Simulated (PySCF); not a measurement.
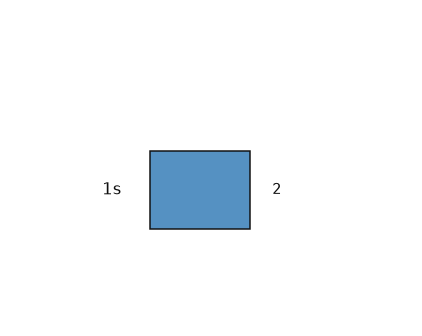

*The outer shells of the nominal configuration: a box for each of the 2l + 1 orbitals, shaded by the share of the shell that is filled, with the electron count at the right.*

Atomic calculation, with input and output: Li⁺

System: Li⁺, configuration 1s2, multiplicity 1.
Method: unrestricted M06-L, STO-3G, non-relativistic, point nucleus (PySCF).

**Outcome**

| quantity | value |
| --- | --- |
| outcome | converged |
| total energy | −7.187510 hartree |
| kinetic energy | 7.038169 hartree |
| SCF iterations | 3 |
| hardware | 1 thread of Arm Neoverse N1, 77 GiB of memory available, shared host |

**What is odd here**

One thing in this input was made odd on purpose: minimal basis. The program ran to the end. Its numbers are those of this setting; this run alone doesn't show how far the oddity moves them.

**Input file**
```python
from pyscf import gto, scf, dft, mp, cc
import basis_set_exchange as bse
mol = gto.M(atom="Li 0 0 0", charge=1, spin=0, symmetry="D2h",
            basis=gto.basis.parse(bse.get_basis("STO-3G", elements=["Li"], fmt="nwchem", header=False)))
mf = dft.UKS(mol, xc="M06L")
mf.irrep_nelec = {'Ag': (1, 1)}
mf.kernel()
```

The script is an equivalent of what the driver set up; the driver started from orbitals of its own, so the log can be shorter than this script's would be, and it computed the properties (radii, ⟨L²⟩, response) afterwards. It held the occupations shell by shell, which the script's counts by irreducible representation don't always enforce.

The run was one of a batch that the task file lists, launched with:
```bash
OMP_NUM_THREADS=1 python <driver script> TASK.json OUT
```

**Output (extracts)**
```
damping factor = 0
level_shift factor = 0
DIIS = <class 'pyscf.scf.diis.CDIIS'>
diis_start_cycle = 1
diis_space = 10
diis_damp = 0
SCF conv_tol = 1e-09
SCF conv_tol_grad = None
number electrons alpha = 1  beta = 1
XC functionals = M06L
    Y. Zhao and D. G. Truhlar.,  J. Chem. Phys. 125, 194101 (2006)
    Y. Zhao and D. G. Truhlar.,  J. Chem. Phys. 125, 194101 (2006)
    Y. Zhao and D. G. Truhlar.,  Theor. Chem. Acc. 120, 215 (2008)
cycle= 1 E= -7.18751020860446  delta_E= -9.66e-06  |g|= 0.000184  |ddm|= 0.0035
cycle= 2 E= -7.18751022535012  delta_E= -1.67e-08  |g|= 7.82e-06  |ddm|= 0.000146
cycle= 3 E= -7.18751022538035  delta_E= -3.02e-11  |g|= 2.47e-10  |ddm|= 5.94e-06
converged SCF energy = -7.18751022538035  <S^2> = 6.6613381e-16  2S+1 = 1
```

Time and hardware: the PySCF run behind this took 0.04 s of wall time on one thread of Arm Neoverse N1. The machine was shared with other jobs, which can slow a run. Work shared with other runs, such as the integrals, isn't counted.
